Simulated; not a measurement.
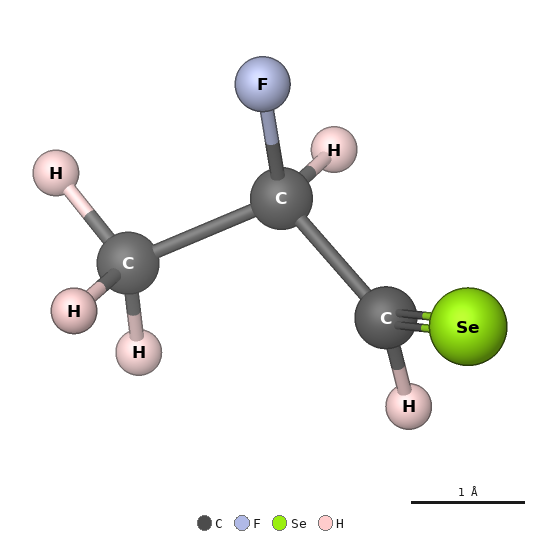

Depth is shown by fading: the farther an atom, the more it takes the colour of the background. Computed geometry: PBE-D4/def2-SVP optimisation. No frequency run is at hand to confirm it as a minimum. Masses are those of the most abundant isotopes; constants are for the rigid equilibrium geometry.

### Classify the rotor and give the rotational constants (GHz).

An asymmetric top (C1): A = 7.78, B = 1.54, C = 1.38 GHz. Ray's parameter κ is −0.95, close to the prolate limit.

Time and hardware: the calculation behind this (10 atoms in its input) needed 11 s (wall time) on 4 threads of Arm Neoverse V2. The host was shared with other jobs. The program was a development build.
